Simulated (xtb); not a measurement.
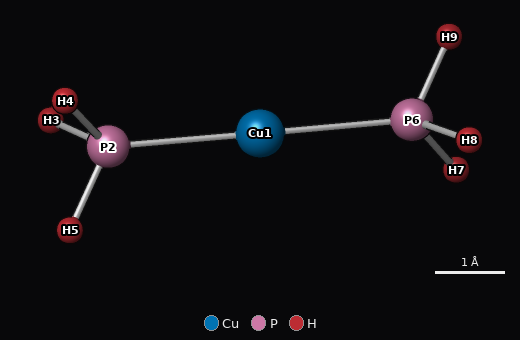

Figure 1. The structure (ball-and-stick view, seen at a tilt; atoms are numbered from 1 in the order of the input). Sticks mark near contacts.

**Frequency calculation, with input and output: CuP2H6 (charge +1)**

- system: CuP2H6, charge +1, SMILES [PH3]->[Cu+]<-[PH3]
- method: GFN1-xTB (xtb 6.7.1 later snapshot)

The geometry was optimised with GFN1-xTB.

**Input file (mol.xyz)**
```
9

Cu     0.00245     0.00473     0.00006
P     -0.00091    -0.01440     2.24544
H      0.77963    -0.91086     2.92334
H     -1.16400    -0.25267     2.92580
H      0.37783     1.10141     2.94108
P      0.00163     0.01577    -2.24543
H      1.14347     0.33284    -2.92958
H     -0.84213     0.85086    -2.92595
H     -0.29796    -1.12769    -2.93476
```

**File xcontrol**
```
$symmetry
   desy=0.1
$end
```

Hardware: 1 thread of Arm Neoverse V1, 24 GiB of memory available, shared host.

Command:
```bash
xtb --chrg 1 -I xcontrol --hess --gfn1 -- mol.xyz | tee xtb.out
```

**Log**
```
* xtb version 6.7.1
   ID    Z sym.   atoms
    1   29 Cu     1
    2   15 P      2, 6
    3    1 H      3-5, 7-9

           -------------------------------------------------
          |                Calculation Setup                |
           -------------------------------------------------

          program call               : xtb --chrg 1 -I xcontrol --hess --gfn1 -- mol.xyz
          coordinate file            : mol.xyz
          omp threads                :                     1

########################################################################
[WARNING] Please study the warnings concerning your input carefully
-1- prog_main_parseArguments: The use of '--gfn1' is discouraged, please use '--gfn 1' next time
########################################################################

           -------------------------------------------------
          |                 G F N 1 - x T B                 |
           -------------------------------------------------

      * Hamiltonian:
        H0-scaling (s, p, d)           1.850000    2.250000    2.000000
        zeta-weighting                 0.000000
      * Dispersion:
        s8                             2.400000
        a1                             0.630000
        a2                             5.000000
        s9                             0.000000
      * Repulsion:
        kExp                           1.500000
        rExp                           1.000000
      * Coulomb:
        alpha                          2.000000
        third order                    atomic
        anisotropic                    false
      * Halogen bond correction:
        rad-scale                      1.300000
        damping                        0.440000

          ...................................................
          :                      SETUP                      :
          :.................................................:
          :  # basis functions                  42          :
          :  # atomic orbitals                  39          :
          :  # shells                           21          :
          :  # electrons                        26          :
          :  # halogen bonds                     0          :
          :  max. iterations                   250          :
          :  Hamiltonian                  GFN1-xTB          :
          :  restarted?                      false          :
          :  GBSA solvation                  false          :
          :  PC potential                    false          :
          :  electronic temp.          300.0000000     K    :
          :  accuracy                    1.0000000          :
          :  -> integral cutoff          0.2500000E+02      :
          :  -> integral neglect         0.1000000E-07      :
          :  -> SCF convergence          0.1000000E-05 Eh   :
          :  -> wf. convergence          0.2000000E-04 e    :
          :  Broyden damping             0.4000000          :
          :  net charge                          1          :
          :  unpaired electrons                  0          :
          ...................................................

 iter      E             dE          RMSdq      gap      omega  full diag
   1    -12.6595747 -0.126596E+02  0.643E+00    4.78       0.0  T
   2    -12.6885558 -0.289811E-01  0.407E+00    4.03       1.0  T
   3    -12.6803984  0.815740E-02  0.146E+00    4.62       1.0  T
   4    -12.6951336 -0.147352E-01  0.364E-02    4.29       1.0  T
   5    -12.6951444 -0.108216E-04  0.649E-03    4.27       5.1  T
   6    -12.6951444  0.222785E-07  0.551E-03    4.28       6.1  T
   7    -12.6951445 -0.176806E-06  0.102E-04    4.27     326.7  T
   8    -12.6951445 -0.475904E-10  0.107E-05    4.27    3105.1  T

   *** convergence criteria satisfied after 8 iterations ***

         #    Occupation            Energy/Eh            Energy/eV
      -------------------------------------------------------------
         1        2.0000           -0.9656082             -26.2755
       ...           ...                  ...                  ...
         7        2.0000           -0.6780585             -18.4509
         8        2.0000           -0.6615298             -18.0011
         9        2.0000           -0.5933886             -16.1469
        10        2.0000           -0.5933884             -16.1469
        11        2.0000           -0.5928917             -16.1334
        12        2.0000           -0.5928917             -16.1334
        13        2.0000           -0.5853597             -15.9284 (HOMO)
        14                         -0.4282928             -11.6544 (LUMO)
        15                         -0.4282911             -11.6544
        16                         -0.3761989             -10.2369
        17                         -0.3761962             -10.2368
        18                         -0.3266656              -8.8890
       ...                                ...                  ...
        39                          1.3422697              36.5250
      -------------------------------------------------------------
                  HL-Gap            0.1570669 Eh            4.2740 eV
             Fermi-level           -0.5068262 Eh          -13.7914 eV

 SCC (total)                   0 d,  0 h,  0 min,  0.008 sec
 SCC setup                      ...        0 min,  0.000 sec (  0.965%)
 Dispersion                     ...        0 min,  0.000 sec (  0.459%)
 classical contributions        ...        0 min,  0.000 sec (  0.103%)
 integral evaluation            ...        0 min,  0.002 sec ( 24.704%)
 iterations                     ...        0 min,  0.003 sec ( 33.258%)
 molecular gradient             ...        0 min,  0.003 sec ( 38.902%)
 printout                       ...        0 min,  0.000 sec (  1.409%)

         :::::::::::::::::::::::::::::::::::::::::::::::::::::
         ::                     SUMMARY                     ::
         :::::::::::::::::::::::::::::::::::::::::::::::::::::
         :: total energy             -12.620884149167 Eh    ::
         :: gradient norm              0.000056969462 Eh/a0 ::
         :: HOMO-LUMO gap              4.274008219200 eV    ::
         ::.................................................::
         :: SCC energy               -12.695144533779 Eh    ::
         :: -> electrostatic           0.101425597012 Eh    ::
         :: repulsion energy           0.077168528095 Eh    ::
         :: dispersion energy         -0.002908143483 Eh    ::
         :: halogen bond corr.         0.000000000000 Eh    ::
         :: add. restraining           0.000000000000 Eh    ::
         :: total charge               1.000000000000 e     ::
         :::::::::::::::::::::::::::::::::::::::::::::::::::::

           -------------------------------------------------
          |                Numerical Hessian                |
           -------------------------------------------------
step length          :   0.00500
SCC accuracy         :   0.30000
Hessian scale factor :   1.00000
frozen atoms in %    :   0.00000    0
RMS gradient         :   0.00006
estimated CPU  time      0.01 min

writing file <hessian>, containing the non-mass-weighted Hessian matrix in atomic units (Eₕ/Bohr²).

 projected vibrational frequencies (cm⁻¹)
eigval :       -0.00    -0.00     0.00     0.00     0.00     0.00
eigval :        9.96    52.53    52.54   263.91   348.52   348.52
eigval :      363.56   363.57   375.00  1058.25  1065.10  1135.83
eigval :     1135.84  1136.77  1136.78  2446.65  2446.95  2496.95
eigval :     2496.98  2497.30  2497.33
           -------------------------------------------------
          |                Property Printout                |
           -------------------------------------------------

    * Orbital Energies and Occupations

         #    Occupation            Energy/Eh            Energy/eV
      -------------------------------------------------------------
         1        2.0000           -0.9656082             -26.2755
         2        2.0000           -0.9640669             -26.2336
         3        2.0000           -0.7046104             -19.1734
         4        2.0000           -0.7046103             -19.1734
         5        2.0000           -0.7024919             -19.1158
         6        2.0000           -0.7024917             -19.1158
         7        2.0000           -0.6780585             -18.4509
         8        2.0000           -0.6615298             -18.0011
         9        2.0000           -0.5933886             -16.1469
        10        2.0000           -0.5933885             -16.1469
        11        2.0000           -0.5928917             -16.1334
        12        2.0000           -0.5928917             -16.1334
        13        2.0000           -0.5853597             -15.9284 (HOMO)
        14                         -0.4282928             -11.6544 (LUMO)
        15                         -0.4282912             -11.6544
        16                         -0.3761989             -10.2369
        17                         -0.3761962             -10.2368
        18                         -0.3266656              -8.8890
        19                         -0.3044599              -8.2848
        20                         -0.3044479              -8.2844
        21                         -0.2783097              -7.5732
        22                         -0.2626386              -7.1468
        23                         -0.2587208              -7.0402
        24                         -0.2550427              -6.9401
       ...                                ...                  ...
        39                          1.3422697              36.5250
      -------------------------------------------------------------
                  HL-Gap            0.1570669 Eh            4.2740 eV
             Fermi-level           -0.5068263 Eh          -13.7914 eV

  Mulliken/CM5 charges         n(s)   n(p)   n(d)
     1      0.22292  0.39967   0.516  0.401  9.861
     2     -0.00140 -0.36013   1.719  3.200  0.082
     3      0.12997  0.22008   0.870  0.000  0.000
     4      0.12996  0.22007   0.870  0.000  0.000
     5      0.13002  0.22014   0.870  0.000  0.000
     6     -0.00140 -0.36013   1.719  3.200  0.082
     7      0.13001  0.22013   0.870  0.000  0.000
     8      0.12999  0.22011   0.870  0.000  0.000
     9      0.12994  0.22006   0.870  0.000  0.000

Wiberg/Mayer (AO) data.
largest (>0.10) Wiberg bond orders for each atom

 ---------------------------------------------------------------------------
     #   Z sym  total        # sym  WBO       # sym  WBO       # sym  WBO
 ---------------------------------------------------------------------------
     1  29      1.557 --     2      0.657     6      0.657
     2  15      3.426 --     4      0.922     3      0.922     5      0.922
                             1      0.657
     3   1      0.978 --     2      0.922
     4   1      0.978 --     2      0.922
     5   1      0.978 --     2      0.922
     6  15      3.426 --     9      0.922     8      0.922     7      0.922
                             1      0.657
     7   1      0.978 --     6      0.922
     8   1      0.978 --     6      0.922
     9   1      0.978 --     6      0.922
 ---------------------------------------------------------------------------

Topologies differ in total number of bonds
Writing topology from bond orders to xtbtopo.mol

 dipole moment from electron density (au)
     X       Y       Z
   0.0012   0.0022   0.0000  total (Debye):    0.006

           -------------------------------------------------
          |               Frequency Printout                |
           -------------------------------------------------
 projected vibrational frequencies (cm⁻¹)
eigval :       -0.00    -0.00     0.00     0.00     0.00     0.00
eigval :        9.96    52.53    52.54   263.91   348.52   348.52
eigval :      363.56   363.57   375.00  1058.25  1065.10  1135.83
Refinement of some symmetry elements was terminated before convergence was reached.
Some symmetry elements may remain unidentified.
Molecule has the following symmetry elements: (C3) 3*(C2)
It seems to be the D3 point group
eigval :     1135.84  1136.77  1136.78  2446.65  2446.95  2496.95
eigval :     2496.98  2497.30  2497.33
 reduced masses (amu)
    1:      7.68    2:      6.82    3:      2.20    4:      1.87    5:      5.36    6:      9.70
    7:      1.01    8:      6.21    9:      6.21   10:      8.69   11:      1.12   12:      1.12
   13:      1.17   14:      1.17   15:     15.45   16:      1.08   17:      1.08   18:      1.02
   19:      1.02   20:      1.02   21:      1.02   22:      1.03   23:      1.03   24:      1.04
   25:      1.04   26:      1.04   27:      1.04
 IR intensities (km·mol⁻¹)
    1:      4.74    2:      2.30    3:      3.46    4:      3.01    5:      3.27    6:      5.44
    7:      0.00    8:      2.04    9:      2.04   10:      0.00   11:      0.00   12:      0.00
   13:     60.07   14:     60.07   15:      0.51   16:    167.23   17:      0.00   18:      0.00
   19:      0.00   20:     34.84   21:     34.84   22:      0.38   23:    185.73   24:    368.31
   25:    368.43   26:      5.11   27:      1.41
 Raman intensities (Ä⁴*amu⁻¹)
    1:      0.00    2:      0.00    3:      0.00    4:      0.00    5:      0.00    6:      0.00
    7:      0.00    8:      0.00    9:      0.00   10:      0.00   11:      0.00   12:      0.00
   13:      0.00   14:      0.00   15:      0.00   16:      0.00   17:      0.00   18:      0.00
   19:      0.00   20:      0.00   21:      0.00   22:      0.00   23:      0.00   24:      0.00
   25:      0.00   26:      0.00   27:      0.00
 output can be read by thermo (or use thermo option).
 writing <g98.out> molden fake output.
 recommended (thermochemical) frequency scaling factor: 1.0
           -------------------------------------------------
          |             Thermodynamic Functions             |
           -------------------------------------------------

d3  symmetry found (for desy threshold:  0.10E+00) used in thermo

          ...................................................
          :                      SETUP                      :
          :.................................................:
          :  # frequencies                          21      :
          :  # imaginary freq.                       0      :
          :  linear?                             false      :
          :  only rotor calc.                    false      :
          :  symmetry                               d3      :
          :  rotational number                       6      :
          :  scaling factor                  1.0000000      :
          :  rotor cutoff                   50.0000000 cm⁻¹ :
          :  imag. cutoff                  -20.0000000 cm⁻¹ :
          :.................................................:

    mode    ω/cm⁻¹     T·S(HO)/kcal·mol⁻¹    T·S(FR)/kcal·mol⁻¹   T·S(vib)
   ------------------------------------------------------------------------
       1      9.96    -2.39065 (  0.16%)    -1.53240 ( 99.84%)    -1.53375
       2     52.53    -1.40715 ( 54.93%)    -1.04152 ( 45.07%)    -1.24236
       3     52.54    -1.40710 ( 54.94%)    -1.04149 ( 45.06%)    -1.24235
       4    263.91    -0.48770 ( 99.87%)    -0.56365 (  0.13%)    -0.48780
   ------------------------------------------------------------------------

   temp. (K)  partition function   enthalpy   heat capacity  entropy
                                   cal/mol     cal/K/mol   cal/K/mol   J/K/mol
 298.15  VIB  0.160E+04             3103.802     15.215     21.095
         ROT  0.137E+05              888.727      2.981     21.905
         INT  0.219E+08             3992.529     18.196     43.000
         TR   0.462E+26             1481.212      4.968     40.535
         TOT                        5473.7413    23.1638    83.5354   349.5122

       T/K    H(0)-H(T)+PV         H(T)/Eh          T*S/Eh         G(T)/Eh
   ------------------------------------------------------------------------
    298.15    0.872296E-02    0.627813E-01    0.396904E-01    0.230909E-01
   ------------------------------------------------------------------------

         :::::::::::::::::::::::::::::::::::::::::::::::::::::
         ::                  THERMODYNAMIC                  ::
         :::::::::::::::::::::::::::::::::::::::::::::::::::::
         :: total free energy         -12.597793247295 Eh   ::
         ::.................................................::
         :: total energy              -12.620884149169 Eh   ::
         :: zero point energy           0.054058317720 Eh   ::
         :: G(RRHO) w/o ZPVE           -0.030967415846 Eh   ::
         :: G(RRHO) contrib.            0.023090901874 Eh   ::
         :::::::::::::::::::::::::::::::::::::::::::::::::::::

           -------------------------------------------------
          | TOTAL ENERGY              -12.620884149169 Eh   |
          | TOTAL ENTHALPY            -12.558102869400 Eh   |
          | TOTAL FREE ENERGY         -12.597793247295 Eh   |
          | GRADIENT NORM               0.000056964789 Eh/α |
          | HOMO-LUMO GAP               4.274008007575 eV   |
           -------------------------------------------------

------------------------------------------------------------------------
------------------------------------------------------------------------
 total:
 *  cpu-time:     0 d,  0 h,  0 min,  0.362 sec
 * ratio c/w:     1.000 speedup
 SCF:
 *  cpu-time:     0 d,  0 h,  0 min,  0.008 sec
 * ratio c/w:     1.000 speedup
 analytical hessian:
 *  cpu-time:     0 d,  0 h,  0 min,  0.348 sec
 * ratio c/w:     1.000 speedup
```

**File vibspectrum**
```
$vibrational spectrum
#  mode     symmetry     wave number   IR intensity    selection rules
#                         cm**(-1)      (km*mol⁻¹)        IR
     1                      -0.00         0.00000          -
     2                      -0.00         0.00000          -
     3                       0.00         0.00000          -
     4                       0.00         0.00000          -
     5                       0.00         0.00000          -
     6                       0.00         0.00000          -
     7        a              9.96         0.00000         NO
     8        a             52.53         2.03632         YES
     9        a             52.54         2.03536         YES
    10        a            263.91         0.00004         NO
    11        a            348.52         0.00098         NO
    12        a            348.52         0.00034         NO
    13        a            363.56        60.07225         YES
    14        a            363.57        60.07197         YES
    15        a            375.00         0.50584         YES
    16        a           1058.25       167.22659         YES
    17        a           1065.10         0.00126         NO
    18        a           1135.83         0.00064         NO
    19        a           1135.84         0.00028         NO
    20        a           1136.77        34.84337         YES
    21        a           1136.78        34.84026         YES
    22        a           2446.65         0.38021         YES
    23        a           2446.95       185.73045         YES
    24        a           2496.95       368.31388         YES
    25        a           2496.98       368.42767         YES
    26        a           2497.30         5.10797         YES
    27        a           2497.33         1.41380         YES
$end
```

**Standard error**
```
normal termination of xtb
```

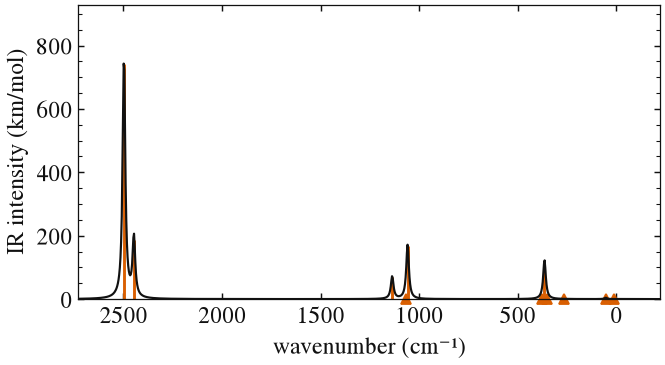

Figure 2. Harmonic infrared spectrum, unscaled: sticks (degenerate modes added up, dark ones marked on the axis) with a Lorentzian envelope of 16 cm⁻¹ full width, scaled to the tallest stick. 21 modes from 10 to 2497 cm⁻¹, none imaginary. The strongest line is at 2497 cm⁻¹ (743 km/mol).

**Summary**

| quantity | value |
| --- | --- |
| outcome | converged |
| electrons treated | 26 |
| total energy | −12.620884 hartree |
| dispersion energy | −0.002908 hartree |
| basis functions | 42 |
| HOMO | −15.93 eV |
| LUMO | −11.65 eV |
| zero-point energy | 0.054058 hartree |
| wavenumbers, lowest and highest | 10 and 2497 cm⁻¹ |
| peak memory | 0.073 GiB |

**Notes**

Settings noted for this run: method = gfn1-xtb; task = frequencies; x = {"symmetry_threshold": 0.1}; geo = {"prev": "A"}.
